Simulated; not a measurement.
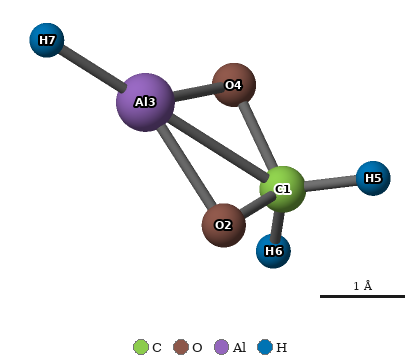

Figure 1. The structure as given in the input (ball-and-stick view, seen at a tilt; atoms are numbered from 1 in the order of the input). Sticks mark near contacts.

# CH3AlO2: geometry relaxation

- system: CH3AlO2
- method: RKS PBE0-D4/def2-SVP

Figures and captions count atoms from 1; the log counts them from 0 in places.

## Input
```yaml
crystal:
  periodic: [false, false, false]
  atoms:
    - { symbol: C, position_ang: [-0.38293, 0.784113, 0.281706] }
    - { symbol: O, position_ang: [0.338741, 0.563141, -0.937706] }
    - { symbol: Al, position_ang: [0.536665, -1.098611, -0.394606] }
    - { symbol: O, position_ang: [-0.381889, -0.474204, 0.969881] }
    - { symbol: H, position_ang: [0.12308, 1.565958, 0.898102] }
    - { symbol: H, position_ang: [-1.429148, 1.107607, 0.062465] }
    - { symbol: H, position_ang: [1.195481, -2.447994, -0.879841] }
basis:
  gaussian: { orbitals: def2-SVP }
hamiltonian:
  xc: pbe0
  dispersion: d4
output:
  forces: true
relax:
  f_tol: 0.003
  max_steps: 120
```

Run on 1 thread of Arm Neoverse N1, 98 GiB of memory available, shared host.

Run as:
```bash
dft run input.yaml --threads 1 --pin off --max-ram 2560MiB --backend cpu --events-out ev --progress --plain --runs-dir out
```

## Log
```
The last accepted step is kept in [file] (removed where the run ends without a failure and the disk answers)
Engine: dft, aarch64-unknown-linux-gnu
Functional definition: PBE0
  parameter a = 0.25
  parameter kappa = 0.804
  parameter beta = 0.06672455060314922
  exchange = (1 - a)*pbe_x(kappa = kappa, mu = beta*pi^2/3) + a*exact_x
  correlation = pbe_c(beta = beta)
775 factors; integrals over basis functions are off by at most 3.5e-4 eV
mean field evaluation 1: about -11756.9951 eV, gradient 5.6e1 eV
mean field evaluation 2: about -11744.2431 eV, gradient 9.7e1 eV
mean field evaluation 4: about -11763.1059 eV, gradient 1.3e0 eV
mean field evaluation 8: about -11763.1350 eV, gradient 2.4e-2 eV
mean field -11763.13496238 eV, -432.2872365282 hartree, gradient 7.3e-5 eV, S^2 0.000000; 0 other end points of the search recorded, 0 dependent functions left out
the calculation of the forces begins
reference -11763.13498943 eV, -432.2872375224 hartree; 19, 19 occupied and 56, 56 virtual orbitals, 775 factors
relax step   1: F+E_penalty+E_count = -11763.22900769 eV  Δ(F+E_penalty+E_count) = +0.000e0 eV  max|allowed force component| = 7.291e-1 eV/Å  Δτ_max = 0.0000 Å  (23 SCF iters, accepted)
these checks for a lower state are left out or cut short: starts, cluster_reference, orbital_swaps, neighbouring_geometries, increment
775 factors; integrals over basis functions are off by at most 3.5e-4 eV
mean field evaluation 16: about -11763.1288 eV, gradient 3.7e-3 eV
mean field -11763.15397341 eV, -432.2879351707 hartree, gradient 6.6e-6 eV, S^2 0.000000; 0 other end points of the search recorded, 0 dependent functions left out
the calculation of the forces begins
reference -11763.15400043 eV, -432.2879361637 hartree; 19, 19 occupied and 56, 56 virtual orbitals, 775 factors
relax step   2: F+E_penalty+E_count = -11763.24820451 eV  Δ(F+E_penalty+E_count) = -1.920e-2 eV  max|allowed force component| = 3.239e-1 eV/Å  Δτ_max = 0.0139 Å  (29 SCF iters, accepted)
these checks for a lower state are left out or cut short: starts, cluster_reference, orbital_swaps, neighbouring_geometries, increment
775 factors; integrals over basis functions are off by at most 3.4e-4 eV
mean field -11763.15850343 eV, -432.2881016457 hartree, gradient 6.3e-6 eV, S^2 0.000000; 0 other end points of the search recorded, 0 dependent functions left out
the calculation of the forces begins
reference -11763.15853042 eV, -432.2881026376 hartree; 19, 19 occupied and 56, 56 virtual orbitals, 775 factors
relax step   3: F+E_penalty+E_count = -11763.25288002 eV  Δ(F+E_penalty+E_count) = -4.676e-3 eV  max|allowed force component| = 3.925e-2 eV/Å  Δτ_max = 0.0077 Å  (28 SCF iters, accepted)
these checks for a lower state are left out or cut short: starts, cluster_reference, orbital_swaps, neighbouring_geometries, increment
775 factors; integrals over basis functions are off by at most 3.4e-4 eV
mean field evaluation 32: about -11763.1585 eV, gradient 5.0e-5 eV
mean field -11763.15854303 eV, -432.2881031013 hartree, gradient 5.0e-5 eV, S^2 0.000000; 0 other end points of the search recorded, 0 dependent functions left out
the calculation of the forces begins
reference -11763.15857002 eV, -432.2881040931 hartree; 19, 19 occupied and 56, 56 virtual orbitals, 775 factors
relax step   4: F+E_penalty+E_count = -11763.25292760 eV  Δ(F+E_penalty+E_count) = -4.758e-5 eV  max|allowed force component| = 7.826e-3 eV/Å  Δτ_max = 0.0008 Å  (20 SCF iters, accepted)
these checks for a lower state are left out or cut short: starts, cluster_reference, orbital_swaps, neighbouring_geometries, increment
775 factors; integrals over basis functions are off by at most 3.4e-4 eV
mean field -11763.15854371 eV, -432.2881031260 hartree, gradient 2.7e-5 eV, S^2 0.000000; 0 other end points of the search recorded, 0 dependent functions left out
the calculation of the forces begins
reference -11763.15857070 eV, -432.2881041178 hartree; 19, 19 occupied and 56, 56 virtual orbitals, 775 factors
relax step   5: F+E_penalty+E_count = -11763.25292918 eV  Δ(F+E_penalty+E_count) = -1.581e-6 eV  max|allowed force component| = 9.393e-4 eV/Å  Δτ_max = 0.0002 Å  (18 SCF iters, accepted)
```

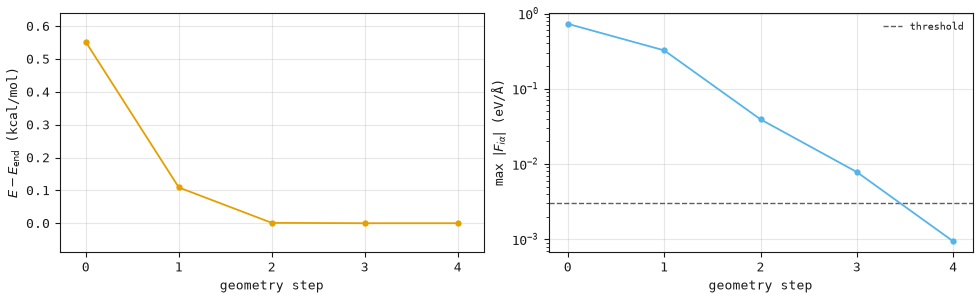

Figure 2. Progress of the relaxation, step by step (the first geometry is step 0 here and step 1 in the log).

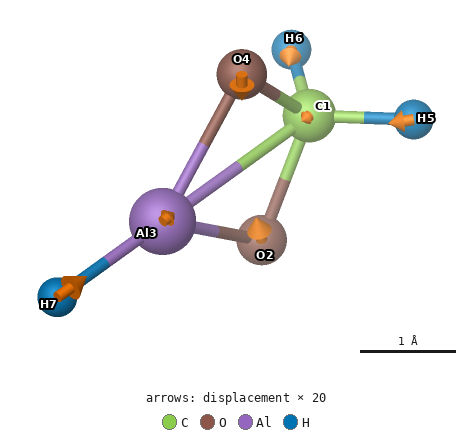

Figure 3. The starting structure with the displacements as orange arrows, magnified 20 times (ball-and-stick view, seen at a tilt). The two geometries are laid on each other by the best rigid fit. After 4 geometry steps the energy has fallen by 0.55 kcal/mol. The largest force component goes from 0.73 to 0.00094 eV/Å. H7 moves most after the best rigid fit: 0.022 Å. Largest moves by element: H 0.022 Å, O 0.017 Å, Al 0.009 Å, C 0.006 Å. Distances before and after: Al3–O4 1.759 → 1.740 Å, C1–O2 1.434 → 1.418 Å, C1–Al3 2.202 → 2.187 Å, Al3–H7 1.578 → 1.565 Å. (Atoms are counted from 1 in the order of the input.)

```
775 factors; integrals over basis functions are off by at most 3.4e-4 eV
mean field -11763.15854371 eV, -432.2881031260 hartree, gradient 2.7e-5 eV, S^2 0.000000; 1 other end points of the search recorded, 0 dependent functions left out
the calculation of the forces begins
reference -11763.15857070 eV, -432.2881041178 hartree; 19, 19 occupied and 56, 56 virtual orbitals, 775 factors
Total energy: -11763.25295617 eV, -432.2915727201 hartree
Atom 0 at    -0.380504     0.779026     0.279923 Å, force    -0.000342     0.000939     0.000409 eV/Å
Atom 1 at     0.334053     0.553775    -0.924197 Å, force     0.000196    -0.000874    -0.000061 eV/Å
Atom 2 at     0.532763    -1.090740    -0.391928 Å, force    -0.000212     0.000537     0.000189 eV/Å
Atom 3 at    -0.375819    -0.468186     0.954967 Å, force     0.000361    -0.000575    -0.000533 eV/Å
Atom 4 at     0.120560     1.554531     0.890954 Å, force     0.000110     0.000150     0.000128 eV/Å
Atom 5 at    -1.417497     1.100705     0.063131 Å, force    -0.000228     0.000043    -0.000058 eV/Å
Atom 6 at     1.186445    -2.429100    -0.872848 Å, force     0.000114    -0.000221    -0.000073 eV/Å
Dipole moment:     0.135308    -0.277046    -0.099553 e Å
```

## Trajectory as extended XYZ (Å, eV, eV/Å), 5 frames, from step=1 to step=5
```
7
Properties=species:S:1:pos:R:3:forces:R:3 step=1 energy=-11763.22901
C    -0.3829    0.7841    0.2817    0.0393  -0.0828  -0.0281
O     0.3387    0.5631   -0.9377   -0.2312  -0.4528   0.6775
Al    0.5367   -1.0986   -0.3946   -0.2034   0.4166   0.1492
O    -0.3819   -0.4742    0.9699    0.2999   0.3128  -0.7291
H     0.1231    1.5660    0.8981   -0.1397  -0.2438  -0.1856
H    -1.4291    1.1076    0.0625    0.3130  -0.1099   0.0583
H     1.1955   -2.4480   -0.8798   -0.0780   0.1600   0.0578
7
Properties=species:S:1:pos:R:3:forces:R:3 step=2 energy=-11763.24820
C    -0.3825    0.7833    0.2814    0.0909  -0.1882  -0.0664
O     0.3355    0.5578   -0.9290   -0.0934  -0.2080   0.2878
Al    0.5356   -1.0965   -0.3939   -0.1582   0.3239   0.1160
O    -0.3783   -0.4699    0.9607    0.1357   0.1230  -0.3193
H     0.1219    1.5586    0.8936   -0.0458  -0.0541  -0.0468
H    -1.4220    1.1029    0.0626    0.0807  -0.0166   0.0214
H     1.1898   -2.4361   -0.8755   -0.0097   0.0200   0.0074
7
Properties=species:S:1:pos:R:3:forces:R:3 step=3 energy=-11763.25288
C    -0.3809    0.7799    0.2802    0.0192  -0.0392  -0.0134
O     0.3337    0.5541   -0.9237    0.0073  -0.0081  -0.0096
Al    0.5330   -1.0913   -0.3921   -0.0157   0.0326   0.0116
O    -0.3759   -0.4675    0.9548    0.0031  -0.0138   0.0013
H     0.1211    1.5542    0.8910   -0.0021   0.0163   0.0080
H    -1.4177    1.1002    0.0628   -0.0123   0.0132   0.0024
H     1.1867   -2.4295   -0.8730    0.0004  -0.0010  -0.0003
7
Properties=species:S:1:pos:R:3:forces:R:3 step=4 energy=-11763.25293
C    -0.3806    0.7792    0.2800    0.0033  -0.0078  -0.0026
O     0.3340    0.5538   -0.9241    0.0015   0.0001  -0.0024
Al    0.5328   -1.0908   -0.3919   -0.0022   0.0043   0.0014
O    -0.3758   -0.4681    0.9549   -0.0001  -0.0020   0.0017
H     0.1207    1.5545    0.8910   -0.0007   0.0030   0.0014
H    -1.4175    1.1006    0.0631   -0.0020   0.0027   0.0007
H     1.1865   -2.4291   -0.8729    0.0002  -0.0004  -0.0001
7
Properties=species:S:1:pos:R:3:forces:R:3 step=5 energy=-11763.25293
C    -0.3805    0.7790    0.2799   -0.0003   0.0009   0.0004
O     0.3341    0.5538   -0.9242    0.0002  -0.0009  -0.0001
Al    0.5328   -1.0907   -0.3919   -0.0002   0.0005   0.0002
O    -0.3758   -0.4682    0.9550    0.0004  -0.0006  -0.0005
H     0.1206    1.5545    0.8910    0.0001   0.0001   0.0001
H    -1.4175    1.1007    0.0631   -0.0002   0.0000  -0.0001
H     1.1864   -2.4291   -0.8728    0.0001  -0.0002  -0.0001
```

## Key numbers

```json
{"quantity": "outcome", "value": "converged"}
{"quantity": "total energy", "value": "−11763.2530 eV"}
{"quantity": "mean-field energy", "value": "−11763.1586 eV"}
{"quantity": "largest force (length of the vector) at the end", "value": "0.001 eV/Å"}
{"quantity": "wall time", "value": "24 s"}
{"quantity": "peak memory", "value": "0.14 GiB"}
```
